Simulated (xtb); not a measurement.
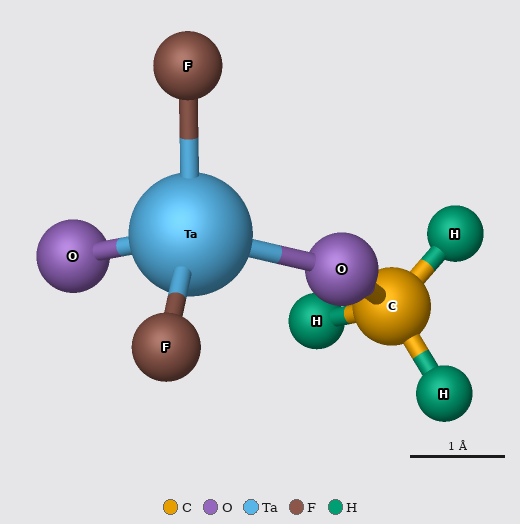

**Figure 1.** The structure as given in the input (ball-and-stick view, seen at a tilt). Sticks mark near contacts. Bond lengths as drawn: C–H 1.09 Å, C–O 1.41 Å, F–Ta 1.88 Å and O–Ta 1.72 to 1.87 Å.

## Polarizability calculation, with input and output: CH3F2O2Ta

CH3F2O2Ta, computed with PTB (xtb 6.7.1 later snapshot).

The geometry comes from this level: PBE0-D4/def2-TZVP.

Log:
```
* xtb version 6.7.1
   ID    Z sym.   atoms
    1    6 C      1
    2    8 O      2, 4
    3   73 Ta     3
    4    9 F      5, 6
    5    1 H      7-9

           -------------------------------------------------
          |                Calculation Setup                |
           -------------------------------------------------

          program call               : xtb mol.xyz --ptb --alpha -P 1
          coordinate file            : mol.xyz
          omp threads                :                     1

           -------------------------------------------------
          |                      P T B                      |
           -------------------------------------------------

                              @@@ @

          ...................................................
          :                      SETUP                      :
          :.................................................:
          :  # atomic orbitals                  99          :
          :  # shells                           41          :
          :  # electrons                        46          :
          :  # open shells                       0          :
          :  max. iterations                     2          :
          :  Hamiltonian                       PTB          :
          :  PC potential                    false          :
          :  electronic temp.          300.0000000     K    :
          :  -> integral cutoff          0.2500000E+02      :
          :  verbosity level                     2          :
          ...................................................

          --- Calculation progress: ---
              1st iteration...
              2nd iteration...
          --- Two-step SCF done. ---

           -------------------------------------------------
          |                Property Printout                |
           -------------------------------------------------

    * Orbital Energies and Occupations

         #    Occupation            Energy/Eh            Energy/eV
      -------------------------------------------------------------
         1        2.0000           -2.8679985             -78.0422
       ...           ...                  ...                  ...
        11        2.0000           -0.5992716             -16.3070
        12        2.0000           -0.5977046             -16.2644
        13        2.0000           -0.5761213             -15.6771
        14        2.0000           -0.5712324             -15.5440
        15        2.0000           -0.5633402             -15.3293
        16        2.0000           -0.5546508             -15.0928
        17        2.0000           -0.5538365             -15.0707
        18        2.0000           -0.5354465             -14.5702
        19        2.0000           -0.4747796             -12.9194
        20        2.0000           -0.4524019             -12.3105
        21        2.0000           -0.4371086             -11.8943
        22        2.0000           -0.4267264             -11.6118
        23        2.0000           -0.4238307             -11.5330 (HOMO)
        24                          0.0703287               1.9137 (LUMO)
        25                          0.0766780               2.0865
        26                          0.1320165               3.5924
        27                          0.1836806               4.9982
        28                          0.1844005               5.0178
        29                          0.2207669               6.0074
        30                          0.3062759               8.3342
        31                          0.3089821               8.4078
        32                          0.3176015               8.6424
        33                          0.4516431              12.2898
        34                          0.4685582              12.7501
       ...                                ...                  ...
        99                        124.7558566            3394.7797
      -------------------------------------------------------------
                  HL-Gap            0.4941594 Eh           13.4468 eV
             Fermi-level            0.0000000 Eh            0.0000 eV

    * Atomic partial charges (q)     Shell populations (p)
    ----------------------------------------------------------------------------------------------------------
      #  sym   q                     1          2          3          4          5          6          7
    ----------------------------------------------------------------------------------------------------------
      1  C    -0.08585               0.54285    0.26944    2.13778    0.79722    0.33855
      2  O    -0.31651               1.08691    0.38698    3.47443    1.27515    0.09305
      3  Ta    1.55205               1.15475    0.74908    0.32346    5.61840    0.67470    2.27947    0.64807
      4  O    -0.53175               1.18431    0.50088    3.36035    1.40893    0.07728
      5  F    -0.38924               1.34166    0.51120    3.95167    1.54813    0.03659
      6  F    -0.38926               1.34166    0.51120    3.95167    1.54814    0.03658
      7  H     0.04552               0.68464    0.13844    0.13140
      8  H     0.05752               0.68087    0.13030    0.13131
      9  H     0.05751               0.68094    0.13027    0.13128
    ----------------------------------------------------------------------------------------------------------
      total:   0.00000

Wiberg/Mayer (AO) data.
largest (>0.10) Wiberg bond orders for each atom

 ---------------------------------------------------------------------------
     #   Z sym  total        # sym  WBO       # sym  WBO       # sym  WBO
 ---------------------------------------------------------------------------
     1   6      3.869 --     7      1.001     8      0.992     9      0.992
                             2      0.908
     2   8      2.268 --     3      1.299     1      0.908
     3  73      5.247 --     4      2.136     2      1.299     5      0.927
                             6      0.927
     4   8      2.268 --     3      2.136
     5   9      1.020 --     3      0.927
     6   9      1.020 --     3      0.927
     7   1      0.976 --     1      1.001
     8   1      0.984 --     1      0.992
     9   1      0.984 --     1      0.992
 ---------------------------------------------------------------------------

Topologies differ in total number of bonds
Writing topology from bond orders to xtbtopo.mol

 --------------------------------------
    Molecular dipole moment (a.u.)
    X        Y        Z
 --------------------------------------
   -0.9409  -0.2209  -0.9926
 --------------------------------------
    Total dipole moment (a.u. / Debye):
    1.3854   3.5212

 --------------------------------------
    Molecular quadrupole tensor: (a.u.)
         X         Y         Z
    X   -2.7609
    Y    0.0966    2.8559
    Z   -3.9551    1.7215   -0.0950

 --------------------------------------
    Numerical polarizability tensor: (a.u.)
         X         Y         Z
    X   49.6357   -2.4627    6.2222
    Y   -2.4627   52.0332    4.6595
    Z    6.2222    4.6595   49.6479
 --------------------------------------
    Total isotropic dipole polarizability (a.u. / Å³):
   50.4389   7.4743

------------------------------------------------------------------------
------------------------------------------------------------------------
 total:
 *  cpu-time:     0 d,  0 h,  0 min,  0.070 sec
 * ratio c/w:     0.997 speedup
 SCF:
 *  cpu-time:     0 d,  0 h,  0 min,  0.069 sec
 * ratio c/w:     0.999 speedup
```

This output came from the following input.

The input (mol.xyz):
```
9
start
C     -0.537700    -1.004800    -1.128300
O     -0.486100     0.164700    -0.345900
Ta     0.467800     0.982500     1.035400
O      1.717100    -0.103500     1.485700
F      1.252900     2.578600     0.423100
F     -0.652600     1.256600     2.521500
H      0.262700    -1.693400    -0.845900
H     -1.504300    -1.491200    -0.981500
H     -0.431400    -0.735900    -2.181300
```

Run as:
```bash
xtb mol.xyz --ptb --alpha -P 1 > run.log 2> xtb.err
```

Results in brief:

```csv
quantity,value
outcome,converged
electrons treated,46
HOMO,−11.53 eV
LUMO,1.91 eV
dipole moment,3.52 D
hardware,"1 thread of Arm Neoverse N1, 98 GiB of memory available, shared host"
peak memory,0.072 GiB
```
